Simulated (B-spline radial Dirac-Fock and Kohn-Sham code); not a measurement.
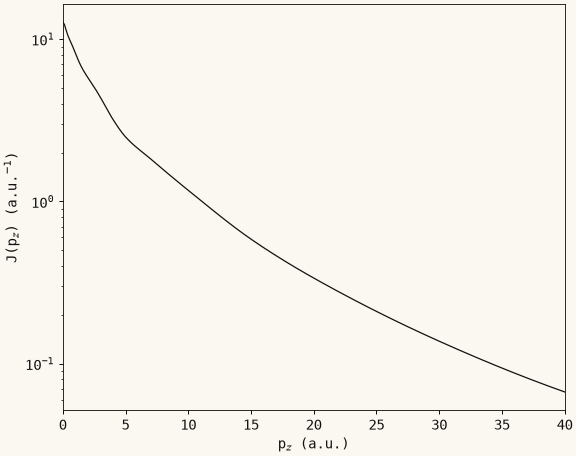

The total Compton profile J(pz). It refers to neutral berkelium ([Rn] 5f9 6d1 7s1), which is not the ground configuration. The calculation used the impulse approximation on the Dirac–Fock momentum density (average of configuration) (a B-spline radial atomic code).

Q: What is the area under the whole profile, from −∞ to ∞?

A: 97, the number of electrons.

Q: What is the peak value?

A: J(0) = 12.7 a.u.⁻¹.

Q: What is the half width at half maximum?

A: About 1.7 a.u.
